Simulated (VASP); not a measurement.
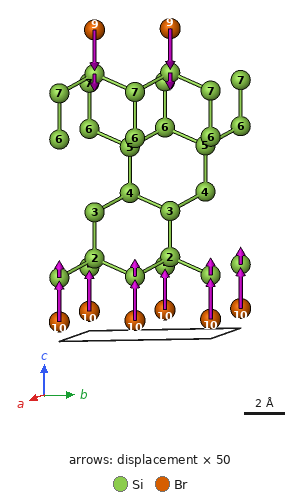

This is a relaxation of a slab of composition Si₄Br. The starting structure is drawn; purple arrows show the displacements, 50 times their true length.

Style: ball-and-stick. Shown: the 1 × 2 repeat of the cell, outlined in the plane, without the vacuum, slightly off an axis.

The run lets the atoms move in a fixed cell.

Theory: Kohn-Sham DFT of a periodic cell, r2SCAN, VASP PAW PBE potentials, recommended (VASP 6.6.1).

Input file:
```
PREC = Accurate
ENCUT = 520
EDIFF = 1E-7
ISMEAR = 0
SIGMA = 0.03
LREAL = F
LASPH = T
NELM = 120
ALGO = Normal
ISIF = 2
LWAVE = F
LCHARG = F
LDIPOL = T
IDIPOL = 3
DIPOL = 0.5 0.5 0.500
METAGGA = R2SCAN
LMIXTAU = T
IBRION = 2
NSW = 90
EDIFFG = -0.01
KPAR = 4
```

Run as
```bash
cat potpaw_PBE.64/Si/POTCAR potpaw_PBE.64/Br/POTCAR > POTCAR
mpirun -np 4 vasp_std > vasp.out
```

**Which element moves most?**

Bromine: up to 0.043 Å, against 0.018 Å for silicon.

**Describe the change and its energy.**

The energy falls by 21.6 meV per cell of the calculation in 15 geometry steps. The largest force component goes from 0.37 to 0.003 eV/Å. The largest moves relative to the layer's centre, 0.043 Å, are those of Br atoms. Largest moves by element: Br 0.043 Å, Si 0.018 Å. The lattice vectors keep their values. Among the contacts that change: Br–Si 2.250 → 2.226 Å.

Timing: the r2SCAN relaxation behind this (10 atoms in its input) took 44 min (wall time) on 4 MPI ranks of Intel Xeon Platinum 8488C (Sapphire Rapids). The host was shared with other jobs.
